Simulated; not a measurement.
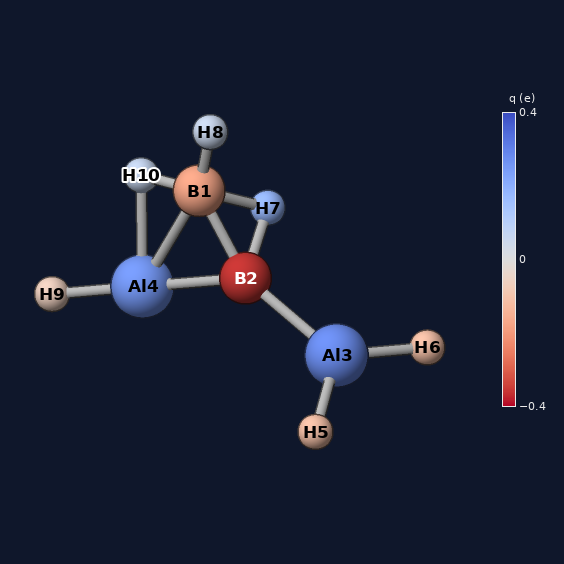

Atoms are coloured by their Mulliken charges. The geometry was computed by an optimisation with PBE0-D4/def2-TZVP. No frequency run is at hand to confirm it as a minimum. Properties computed with RKS PBE0-D4/def2-TZVP.

List the Mulliken charges.

```
atom  value (e)
  B1      −0.17
  B2      −0.35
 Al3       0.27
 Al4       0.25
  H5      −0.11
  H6      −0.11
  H7       0.17
  H8       0.05
  H9      −0.06
 H10       0.06
```

Mulliken values depend strongly on the basis set and can even reverse the polarity of a bond.

The PBE0-D4/def2-TZVP run behind this (10 atoms in its input) took 60 s (wall time) on 2 threads of Arm Neoverse V1. The host was shared, and the program was a development build.
